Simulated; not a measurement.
# Si4S: a trial structure relaxed, part 2 of 2

Aim: relax a trial structure of Si4S and see where it ends.

DFT PBE, scalar-relativistic, plane waves, PAW. Earlier steps stand in the parts before.

### 4 Final relaxation

The end of the coarse run is made exact in the group found at a tolerance of 0.06 Å and reduced to its primitive cell.

input.yaml

```yaml
crystal:
  lattice:
    - [4.1141465853, 0.0, 0.0]
    - [-2.0570732927, 3.5629554578, 0.0]
    - [0.0, 0.0, 6.1425179424]
  atoms:
    - { symbol: Si, position: [0.3333333333, 0.6666666667, 0.7208884382] }
    - { symbol: Si, position: [0.6666666667, 0.3333333333, 0.7208884382] }
    - { symbol: Si, position: [0.6666666667, 0.3333333333, 0.2791115618] }
    - { symbol: Si, position: [0.3333333333, 0.6666666667, 0.2791115618] }
    - { symbol: S, position: [0.0, 0.0, 0.0] }
basis:
  ecutwfc: 420
kpoints:
  mp_grid: { grid: [12, 12, 6] }
hamiltonian:
  xc: pbe
scf:
  occupations: { method: gaussian, width: 0.1 }
output:
  forces: true
  stress: true
  eigenvalues: true
relax:
  adjacent_minimum: "off"
  f_tol: 0.01
  max_steps: 80
  cell: { stress_tol: 0.05 }
```

On the command line:

```bash
dft run input.yaml --threads 1 --pin off --max-ram 2048MiB --backend cpu --events-out ev --progress --plain --runs-dir out
```

The log of the run:

```text
Warning: RAYON_NUM_THREADS=1 ignored (pool sized by the plan → 1); use --threads N
Engine: dft, aarch64-unknown-linux-gnu
Pseudopotentials: kind: paw
Pseudopotential: Si, paw, valence charge 4, recommended cutoff 420 eV (normal), Si.paw
Pseudopotential: S, paw, valence charge 6, recommended cutoff 420 eV (normal), S.paw
Functional definition: PBE
  parameter kappa = 0.804
  parameter beta = 0.06672455060314922
  exchange = pbe_x(kappa = kappa, mu = beta*pi^2/3)
  correlation = pbe_c(beta = beta)
Crystal: 5 atoms, lattice volume = 90.040 Å³
Basis set: ecut = 420 eV, 1737 PW (Γ), exchange–correlation on 60×60×90 points (8 copies of the dense FFT grid, shifted against one another)
Bands: 16, of which v1, the nominal top of the filled ones, is band 11 counted from 1 (10 counted from 0)
Symmetry: 24 space group operations
Space group: P6/mmm (ITA 191), of the structure as read, at distance tolerance 4.5e-5 Å
k-points: 76 of 864
Non-local potential: Si, projectors of the file, l = 0: 2, l = 1: 2, l = 2: 2
Non-local potential: S, projectors of the file, l = 0: 2, l = 1: 2, l = 2: 2
PAW form: soft (Blöchl's): semilocal exchange-correlation on the pseudo side does not see the compensation charge
PAW one-centre angular grid: Si, 110 points (default); XC on 64 Gauss nodes
PAW one-centre angular grid: S, 110 points (default); XC on 64 Gauss nodes
Initial density: superposition of atomic densities (neutral atoms: chi_scale 0, normalization atom), corrected by the library's trained network
Initial wavefunctions: pseudopotential atomic-orbital guess
Functional: x = pbe(κ = 0.804, μ = 0.2195149727645171), c = pbe(β = 0.06672455060314922)
SCF iter   1: F=—  HF=-3442.635036 eV  |F-HF|=—  |Δ(HF+E_count)|=         —  Δρ=3.73e-3  dr2=1.95e-2  ethr=1.77e-3  ⟨swp⟩=6.2  Hψ=7449  notcnv=0
preconditioner: auto → Kerker (q_TF=auto, 2.157 Å⁻¹)  [metal: Δε(μ)=0.012 eV  Ē_g=7.752 eV  σ=0.100 eV  W_gap=0.07  n_scr=22 (ndim 8)  ℏωp=18.4 eV  f_vac=0.000  D(μ)=2.59/eV (n_scr^D=22)]
SCF iter   2: F=—  HF=-3442.633350 eV  |F-HF|=—  |Δ(HF+E_count)|=   1.69e-3  Δρ=2.18e-3  dr2=5.88e-3  ethr=8.85e-5  ⟨swp⟩=1.0  Hψ=1825  notcnv=0
SCF iter   3: F=—  HF=-3442.632987 eV  |F-HF|=—  |Δ(HF+E_count)|=   3.63e-4  Δρ=4.18e-4  dr2=3.51e-4  ethr=2.67e-5  ⟨swp⟩=2.6  Hψ=1940  notcnv=0
SCF iter   4: F=—  HF=-3442.633040 eV  |F-HF|=—  |Δ(HF+E_count)|=   5.29e-5  Δρ=2.05e-4  dr2=1.38e-4  ethr=1.60e-6  ⟨swp⟩=2.7  Hψ=1953  notcnv=0
SCF iter   5: F=—  HF=-3442.633077 eV  |F-HF|=—  |Δ(HF+E_count)|=   3.74e-5  Δρ=8.92e-5  dr2=2.50e-5  ethr=6.27e-7  ⟨swp⟩=2.4  Hψ=1759  notcnv=0
SCF iter   6: F=—  HF=-3442.633057 eV  |F-HF|=—  |Δ(HF+E_count)|=   2.01e-5  Δρ=2.25e-5  dr2=1.22e-6  ethr=1.13e-7  ⟨swp⟩=2.3  Hψ=1857  notcnv=0
SCF iter   7: F=-3442.633058 eV  HF=-3442.633058 eV  |F-HF|=8.70e-10  |Δ(HF+E_count)|=   6.55e-7  Δρ=2.48e-6  dr2=6.63e-9  ethr=4.55e-10  ⟨swp⟩=5.1  Hψ=6247  notcnv=0
SCF 1 converged in 7 iterations: F = -3442.633058 eV  dr2 = 6.63e-9
relax step   1: F+E_penalty+E_count = -3442.63305791 eV  Δ(F+E_penalty+E_count) = +0.000e0 eV  max|allowed force component| = 1.286e-1 eV/Å  Δτ_max = 0.0000 Å  P = +0.290 GPa  Ω = 90.040 Å³  (7 SCF iters, dr2 threshold 1.00e-7 eV, accepted)
Crystal: 5 atoms, lattice volume = 92.531 Å³
Basis set: ecut = 420 eV, 1797 PW (Γ), exchange–correlation on 60×60×90 points (8 copies of the dense FFT grid, shifted against one another)
Initial density: handed on by an earlier stage of this run
Initial wavefunctions: those handed on with the density
iter 1 solved again at ethr=1.86e-4 eV; its pass at ethr=3.10e-3 eV (dr2=4.09e-2 eV) is discarded
SCF iter   1: F=—  HF=-3442.704513 eV  |F-HF|=—  |Δ(HF+E_count)|=         —  Δρ=5.11e-3  dr2=4.08e-2  ethr=1.86e-4  ⟨swp⟩=1.0  Hψ=8643  notcnv=0
preconditioner: auto → Kerker (q_TF=auto, 2.147 Å⁻¹)  [metal: Δε(μ)=0.037 eV  Ē_g=7.663 eV  σ=0.100 eV  W_gap=0.20  n_scr=22 (ndim 8)  ℏωp=18.1 eV  f_vac=0.000  D(μ)=2.16/eV (n_scr^D=22)]
SCF iter   2: F=—  HF=-3442.695791 eV  |F-HF|=—  |Δ(HF+E_count)|=   8.72e-3  Δρ=2.45e-3  dr2=1.04e-2  ethr=1.86e-4  ⟨swp⟩=1.4  Hψ=1407  notcnv=0
SCF iter   3: F=—  HF=-3442.693483 eV  |F-HF|=—  |Δ(HF+E_count)|=   2.31e-3  Δρ=5.57e-4  dr2=4.56e-4  ethr=4.72e-5  ⟨swp⟩=2.4  Hψ=1784  notcnv=0
SCF iter   4: F=—  HF=-3442.693460 eV  |F-HF|=—  |Δ(HF+E_count)|=   2.32e-5  Δρ=1.51e-4  dr2=2.67e-5  ethr=2.07e-6  ⟨swp⟩=2.4  Hψ=1963  notcnv=0
SCF iter   5: F=—  HF=-3442.693461 eV  |F-HF|=—  |Δ(HF+E_count)|=   1.44e-6  Δρ=2.64e-5  dr2=1.70e-6  ethr=1.21e-7  ⟨swp⟩=2.3  Hψ=2070  notcnv=0
SCF iter   6: F=-3442.693461 eV  HF=-3442.693461 eV  |F-HF|=1.97e-8  |Δ(HF+E_count)|=   1.08e-7  Δρ=6.67e-6  dr2=1.07e-7  ethr=2.27e-9  ⟨swp⟩=6.1  Hψ=6129  notcnv=0
SCF 2 converged in 6 iterations: F = -3442.693461 eV  dr2 = 1.07e-7
relax step   2: F+E_penalty+E_count = -3442.69346140 eV  Δ(F+E_penalty+E_count) = -6.040e-2 eV  max|allowed force component| = 1.807e-2 eV/Å  Δτ_max = 0.0574 Å  P = -0.333 GPa  Ω = 92.531 Å³  energy of the carried Pulay correction = -2.725e-4 eV  (6 SCF iters, dr2 threshold 5.00e-7 eV, accepted)
Crystal: 5 atoms, lattice volume = 94.071 Å³
Basis set: ecut = 420 eV, 1811 PW (Γ), exchange–correlation on 60×60×90 points (8 copies of the dense FFT grid, shifted against one another)
iter 1 solved again at ethr=1.74e-4 eV; its pass at ethr=3.10e-3 eV (dr2=3.83e-2 eV) is discarded
SCF iter   1: F=—  HF=-3442.743338 eV  |F-HF|=—  |Δ(HF+E_count)|=         —  Δρ=5.78e-3  dr2=4.08e-2  ethr=1.74e-4  ⟨swp⟩=1.0  Hψ=8732  notcnv=0
preconditioner: auto → Kerker (q_TF=auto, 2.142 Å⁻¹)  [metal: Δε(μ)=0.024 eV  Ē_g=7.640 eV  σ=0.100 eV  W_gap=0.13  n_scr=22 (ndim 8)  ℏωp=18.0 eV  f_vac=0.000  D(μ)=1.49/eV (n_scr^D=2)]
SCF iter   2: F=—  HF=-3442.735881 eV  |F-HF|=—  |Δ(HF+E_count)|=   7.46e-3  Δρ=2.85e-3  dr2=6.86e-3  ethr=1.74e-4  ⟨swp⟩=1.4  Hψ=1400  notcnv=0
SCF iter   3: F=—  HF=-3442.734568 eV  |F-HF|=—  |Δ(HF+E_count)|=   1.31e-3  Δρ=8.78e-4  dr2=6.93e-4  ethr=3.12e-5  ⟨swp⟩=1.2  Hψ=1315  notcnv=0
SCF iter   4: F=—  HF=-3442.734507 eV  |F-HF|=—  |Δ(HF+E_count)|=   6.11e-5  Δρ=1.10e-4  dr2=2.36e-5  ethr=3.15e-6  ⟨swp⟩=2.3  Hψ=1997  notcnv=0
SCF iter   5: F=—  HF=-3442.734478 eV  |F-HF|=—  |Δ(HF+E_count)|=   2.93e-5  Δρ=3.78e-5  dr2=2.79e-6  ethr=1.07e-7  ⟨swp⟩=2.0  Hψ=1983  notcnv=0
SCF iter   6: F=-3442.734478 eV  HF=-3442.734478 eV  |F-HF|=7.36e-8  |Δ(HF+E_count)|=   1.13e-8  Δρ=1.01e-5  dr2=2.19e-7  ethr=2.27e-9  ⟨swp⟩=6.2  Hψ=6134  notcnv=0
SCF 3 converged in 6 iterations: F = -3442.734478 eV  dr2 = 2.19e-7
relax step   3: F+E_penalty+E_count = -3442.73447766 eV  Δ(F+E_penalty+E_count) = -4.102e-2 eV  max|allowed force component| = 1.009e-1 eV/Å  Δτ_max = 0.0438 Å  P = +0.189 GPa  Ω = 94.071 Å³  energy of the carried Pulay correction = -4.373e-4 eV  (6 SCF iters, dr2 threshold 5.00e-7 eV, accepted)
[... 11 lines left out ...]
relax step   4: F+E_penalty+E_count = -3442.73618064 eV  Δ(F+E_penalty+E_count) = -1.703e-3 eV  max|allowed force component| = 3.130e-2 eV/Å  Δτ_max = 0.0262 Å  P = -0.921 GPa  Ω = 95.486 Å³  energy of the carried Pulay correction = -5.863e-4 eV  (6 SCF iters, dr2 threshold 5.00e-7 eV, accepted)
[... 10 lines left out ...]
relax step   5: F+E_penalty+E_count = -3442.73994936 eV  Δ(F+E_penalty+E_count) = -3.769e-3 eV  max|allowed force component| = 9.910e-3 eV/Å  Δτ_max = 0.0024 Å  P = +0.069 GPa  Ω = 94.188 Å³  energy of the carried Pulay correction = -4.497e-4 eV  (5 SCF iters, dr2 threshold 5.00e-7 eV, accepted)
[... 10 lines left out ...]
relax step   6: F+E_penalty+E_count = -3442.74001062 eV  Δ(F+E_penalty+E_count) = -6.125e-5 eV  max|allowed force component| = 2.721e-4 eV/Å  Δτ_max = 0.0024 Å  P = +0.009 GPa  Ω = 94.285 Å³  energy of the carried Pulay correction = -4.599e-4 eV  (5 SCF iters, dr2 threshold 1.69e-8 eV, accepted)
[... 11 lines left out ...]
relax step   7: F+E_penalty+E_count = -3442.74166494 eV  Δ(F+E_penalty+E_count) = -1.654e-3 eV  max|allowed force component| = 4.139e-4 eV/Å  Δτ_max = 0.0000 Å  P = +0.032 GPa  Ω = 94.285 Å³  stress off target by 6.34e-2 GPa  SCF on the basis re-selected at this cell (its energy is not comparable with the rows above)  (6 SCF iters)
[... 10 lines left out ...]
relax step   8: F+E_penalty+E_count = -3442.74167328 eV  Δ(F+E_penalty+E_count) = -8.340e-6 eV  max|allowed force component| = 5.212e-5 eV/Å  Δτ_max = 0.0001 Å  P = +0.002 GPa  Ω = 94.348 Å³  energy of the carried Pulay correction = -6.758e-6 eV  (5 SCF iters, dr2 threshold 1.01e-8 eV, accepted)
iter 1 solved again at ethr=2.73e-7 eV; its pass at ethr=3.10e-3 eV (dr2=6.01e-5 eV) is discarded
SCF iter   1: F=—  HF=-3442.741659 eV  |F-HF|=—  |Δ(HF+E_count)|=         —  Δρ=2.64e-6  dr2=4.11e-9  ethr=2.73e-7  ⟨swp⟩=3.1  Hψ=11057  notcnv=0
eigensolver tolerance schedule: the retry pair's looser diagonalisation over-reported the residual by 14631.95 of it (diagonalisation noise at an unbounded share of the residual, at the tolerance the schedule requests for it); recorded, not acted on — ethr = c·dr2/N_el stays at c = 1.0e-1
SCF iter   2: F=—  HF=-3442.741679 eV  |F-HF|=—  |Δ(HF+E_count)|=   2.07e-5  Δρ=1.40e-6  dr2=2.57e-9  ethr=1.87e-11  ⟨swp⟩=3.4  Hψ=2909  notcnv=0
SCF iter   3: F=—  HF=-3442.741679 eV  |F-HF|=—  |Δ(HF+E_count)|=   1.54e-9  Δρ=6.42e-7  dr2=2.60e-10  ethr=1.17e-11  ⟨swp⟩=1.4  Hψ=1299  notcnv=0
SCF iter   4: F=—  HF=-3442.741679 eV  |F-HF|=—  |Δ(HF+E_count)|=  6.35e-10  Δρ=2.77e-7  dr2=6.69e-11  ethr=1.18e-12  ⟨swp⟩=1.0  Hψ=1229  notcnv=0
SCF iter   5: F=-3442.741679 eV  HF=-3442.741679 eV  |F-HF|=2.27e-12  |Δ(HF+E_count)|=  8.28e-11  Δρ=3.93e-8  dr2=2.08e-12  ethr=1.00e-12  ⟨swp⟩=4.5  Hψ=4617  notcnv=0
SCF 9 converged in 5 iterations: F = -3442.741679 eV  dr2 = 2.08e-12
relax step   9: F+E_penalty+E_count = -3442.74167926 eV  Δ(F+E_penalty+E_count) = -5.983e-6 eV  max|allowed force component| = 6.029e-5 eV/Å  Δτ_max = 0.0000 Å  P = +0.002 GPa  Ω = 94.348 Å³  stress off target by 2.31e-3 GPa  SCF on the basis re-selected at this cell (its energy is not comparable with the rows above)  (5 SCF iters)
basis re-selected at this cell: Δ(F+E_penalty+E_count) = -5.983e-6 eV, ΔP = -0.000 GPa vs the last step (what re-selecting the basis moved, of the pressure what is left beyond the Pulay correction that the steps carried, after the strain that the cell walked since its last selection, with what the two solves' SCF thresholds leave and, on support functions, any second-order correction that the steps lacked; it is no measure of the basis error at this ecutwfc). This SCF's stress stands 2.31e-3 GPa from its target on what of the cell is left free (relax.cell.stress_tol is 5.00e-2 GPa) and its largest allowed force component is 6.03e-5 eV/Å (relax.f_tol is 1.00e-2 eV/Å): within both
SCF converged after 5 iterations
Free energy (F): -3442.741679 eV
Harris-Foulkes:  -3442.741679 eV  (|F-HF|=2.27e-12)
Internal energy: -3442.734557 eV  (E = F + TS)
E sigma→0 (E₀):  -3442.738118 eV
Entropy (-TS):   -0.007122 eV (-1.424 meV/atom)
Fermi energy:    7.130606 eV
--- Per-component energies (eV) ---
  E_band       = 35.544027
  E_kinetic    = 263.639344
  E_local      = -186.655763  (includes V_loc(G=0)·N_el)
  E_nonlocal   = 132.191293
  E_hartree    = 56.134925
  E_xc         = -316.482938
  E_vxc        = -272.496973  (∫ρ·V_xc dr)
  E_paw        = -2649.796930  (= ΣΔE_a)
  E_vpaw       = -13.403752  (= ΣTr[D̂ρ^β])
  E_aug_tail   = 0.000027  (compensation charges beyond the density's cutoff)
  E_ewald      = -741.764515
  E_smearing   = -0.007122  (= −TS)
  E_closure    = 0.000000  (closes the sum)
  Σ components = -3442.741679   (vs F -3442.741679, Δ=0.00e0)
--- Forces (eV/Å), atoms counted from 1 ---
  atom   1  Si     0.00000000     0.00000000    -0.00006029
  atom   2  Si    -0.00000000    -0.00000000    -0.00006029
  atom   3  Si    -0.00000000    -0.00000000     0.00006029
  atom   4  Si     0.00000000     0.00000000     0.00006029
  atom   5  S      0.00000000     0.00000000     0.00000000
  max |Σ_I F_I| component: 6.57e-32 eV/Å
--- Stress (GPa, compression-positive) ---
        0.001693      -0.000000       0.000000
        0.000000       0.001693       0.000000
        0.000000       0.000000       0.002306
  P = ⅓ Tr σ = 0.0019 GPa (0.019 kbar)
--- Band table (eV; the first three rows and the last of 76) ---
  k-point 0: bands = ["-6.5630", "-3.5620", "-3.4046", "3.7072", "4.5560", "4.5560", "4.9521", "4.9521", "5.2340", "5.6902", "5.7983", "5.7983", "8.5996", "9.6550", "9.6550", "9.7426"]
  k-point 1: bands = ["-6.5165", "-4.1757", "-2.7160", "3.2152", "4.5900", "4.5900", "4.9640", "4.9640", "5.7024", "5.7240", "5.7344", "5.7344", "8.3542", "9.1308", "9.1551", "9.1551"]
  k-point 2: bands = ["-6.4060", "-4.6879", "-2.0295", "2.4741", "4.6696", "4.6696", "4.9885", "4.9885", "5.5971", "5.5971", "5.7990", "6.4744", "7.9865", "8.2755", "8.7586", "8.7586"]
  k-point 75: bands = ["-5.1536", "-1.8632", "-1.8632", "-0.9876", "-0.9876", "1.1142", "3.9146", "4.8452", "4.8452", "5.6823", "5.6823", "5.8679", "10.1315", "10.1315", "11.1088", "11.3089"]
--- Relaxed structure (7 steps of the walk, 7 accepted, 2 SCFs on fresh bases) ---
  F+E_penalty+E_count = -3442.74167926 eV   max|allowed force component| = 6.029e-5 eV/Å   (the final SCF, on the basis selected at the relaxed cell)
  cell:  # Å, volume = 94.3483 Å³
    - [4.033121954257062, 2.829900802449862e-11, 0.0]
    - [-2.0165609771530386, 3.492786068933207, 0.0]
    - [0.0, 0.0, 6.697622301955925]
  atoms:
    - { symbol: Si, position: [0.33333333333333326, 0.6666666666666664, 0.7078971530307573] }
    - { symbol: Si, position: [0.6666666666666665, 0.3333333333333332, 0.7078971530307573] }
    - { symbol: Si, position: [0.6666666666666665, 0.3333333333333332, 0.29210284696924277] }
    - { symbol: Si, position: [0.33333333333333326, 0.6666666666666664, 0.29210284696924277] }
    - { symbol: S, position: [-5.648850195289568e-35, 7.739334252473248e-35, -4.518599029892989e-19] }
```

It took 52 s on 1 thread of Arm Neoverse V2, shared host; peak memory 0.4 GiB.

Relaxation path:

| step | E - E(step 1) (eV/cell) | largest force component (eV/Å) | pressure (GPa) | volume (Å³) |
| --- | --- | --- | --- | --- |
| 1 | 0.0000 | 0.1286 | 0.29 | 90.04 |
| 2 | -0.0604 | 0.0181 | -0.33 | 92.53 |
| 3 | -0.1014 | 0.1009 | 0.19 | 94.07 |
| 4 | -0.1031 | 0.0313 | -0.92 | 95.49 |
| 5 | -0.1069 | 0.0099 | 0.07 | 94.19 |
| 6 | -0.1070 | 0.0003 | 0.01 | 94.28 |
| 7 | -0.1086 | 0.0004 | 0.03 | 94.28 |
| 8 | -0.1086 | 0.0001 | 0.00 | 94.35 |
| 9 | -0.1086 | 0.0001 | 0.00 | 94.35 |

Step 1 is the start. Steps 7, 9 each repeat the geometry before them on a plane-wave basis chosen anew, so the energy can jump there without any move.

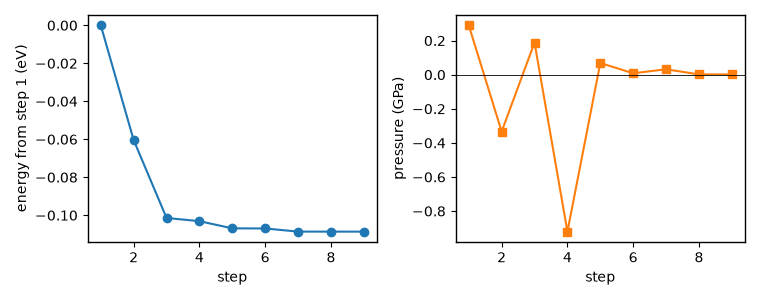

Energy and pressure along the relaxation.

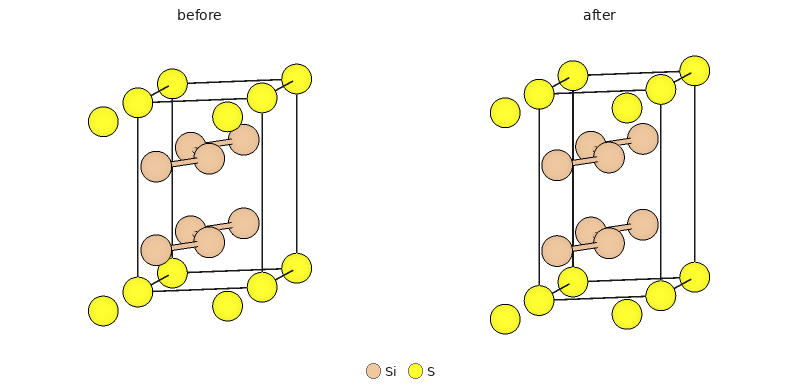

The structure before (left) and after (right) the relaxation, drawn at the same scale.

|  | before | after | change |
| --- | --- | --- | --- |
| a (Å) | 4.114 | 4.033 | -2.0 % |
| b (Å) | 4.114 | 4.033 | -2.0 % |
| c (Å) | 6.143 | 6.698 | +9.0 % |
| volume (Å³/atom) | 18.01 | 18.87 | +4.8 % |
| shortest distance (Å) | 2.375 | 2.329 | -2.0 % |
| space group (0.01 Å) | P6/mmm | P6/mmm | same |

Forces and stress were held to the start's 24 operations: a distortion of lower symmetry was not tested.

### 5 Changing settings: n_extra_bands 1, lower_state_search off

input.yaml

```yaml
crystal:
  lattice:
    - [4.0331219543, 0.0, 0.0]
    - [-2.0165609772, 3.4927860689, 0.0]
    - [0.0, 0.0, 6.697622302]
  atoms:
    - { symbol: Si, position: [0.3333333333, 0.6666666667, 0.707897153] }
    - { symbol: Si, position: [0.6666666667, 0.3333333333, 0.707897153] }
    - { symbol: Si, position: [0.6666666667, 0.3333333333, 0.292102847] }
    - { symbol: Si, position: [0.3333333333, 0.6666666667, 0.292102847] }
    - { symbol: S, position: [0.0, 0.0, 0.0] }
basis:
  ecutwfc: 420
kpoints:
  mp_grid: { grid: [12, 12, 6] }
hamiltonian:
  xc: pbe
scf:
  occupations: { method: gaussian, width: 0.1 }
  n_extra_bands: 1
  lower_state_search: "off"
output:
  forces: true
  eigenvalues: true
  stress: true
```

On the command line:

```bash
dft run input.yaml --threads 1 --pin off --max-ram 2048MiB --backend cpu --events-out ev --progress --plain --runs-dir out
```

The log of the run (excerpt; [...] marks lines left out):

```text
Warning: RAYON_NUM_THREADS=1 ignored (pool sized by the plan → 1); use --threads N
scf.n_extra_bands = 1 over 11 filled bands (N_el = 22.0): the run solves 12 bands
[...]
[... 4 set-up lines as earlier in the session ...]
[...]
Crystal: 5 atoms, lattice volume = 94.348 Å³
Basis set: ecut = 420 eV, 1835 PW (Γ), exchange–correlation on 54×54×90 points (8 copies of the dense FFT grid, shifted against one another)
Bands: 12, of which v1, the nominal top of the filled ones, is band 11 counted from 1 (10 counted from 0)
[... 1 set-up line as earlier in the session ...]
Space group: P6/mmm (ITA 191), of the structure as read, at distance tolerance 4.6e-5 Å
k-points: 76 of 864
[...]
SCF converged after 7 iterations
Free energy (F): -3442.741678 eV
[...]
E sigma→0 (E₀):  -3442.738122 eV
Entropy (-TS):   -0.007112 eV (-1.422 meV/atom)
Fermi energy:    7.130644 eV
[...]
--- Forces (eV/Å), atoms counted from 1 ---
  atom   1  Si    -0.00000000     0.00000000    -0.00006517
  atom   2  Si     0.00000000    -0.00000000    -0.00006517
  atom   3  Si     0.00000000    -0.00000000     0.00006517
  atom   4  Si    -0.00000000     0.00000000     0.00006517
  atom   5  S      0.00000000     0.00000000     0.00000000
[...]
--- Stress (GPa, compression-positive) ---
        0.001976      -0.000000       0.000000
        0.000000       0.001976       0.000000
        0.000000       0.000000       0.001632
  P = ⅓ Tr σ = 0.0019 GPa (0.019 kbar)
--- Band table (eV; the first three rows and the last of 76) ---
  k-point 0: bands = ["-6.5630", "-3.5620", "-3.4046", "3.7072", "4.5560", "4.5560", "4.9521", "4.9521", "5.2340", "5.6902", "5.7983", "5.7983"]
[...]
```

Wall time 5.5 s (1 thread of Arm Neoverse V2, shared host); peak memory 0.36 GiB.

```tsv
run	ending	energy change	pressure (GPa)	gap (eV)	force (eV/Å)	cycles	time
step 4	converged	0	0.0	0.00	0.00	-	52 s
variant	converged	0.0 meV/atom	0.0	0.00	0.00	7	5.5 s
```

Changing the band count and search for lower states leaves the energy as it was (0.0 meV/atom).

### 6 Results

The summary covers parts 1 to 2. Changes of volume or cell count from the first structure of part 1.

```
                              quantity                                                                       value
symmetry at the end (tolerance 0.05 Å)                                                space group P6/mmm (No. 191)
                     conventional cell  a = 4.033 Å, b = 4.033 Å, c = 6.698 Å, α = 90.00°, β = 90.00°, γ = 120.00°
                                volume                                                               18.87 Å³/atom
              energy over the elements                                                               +0.51 eV/atom
                       gap on the mesh                                                                none (metal)
```

The space group P6/mmm (No. 191) is kept, and the volume per atom grows by 15.5 % from the first guess. The formation energy is positive, so the separate elements lie lower. No finished test with a distortion of lower symmetry is shown, so the end may be a saddle point. Spin polarisation is off in the runs that give these values; a magnetic solution could lie lower.
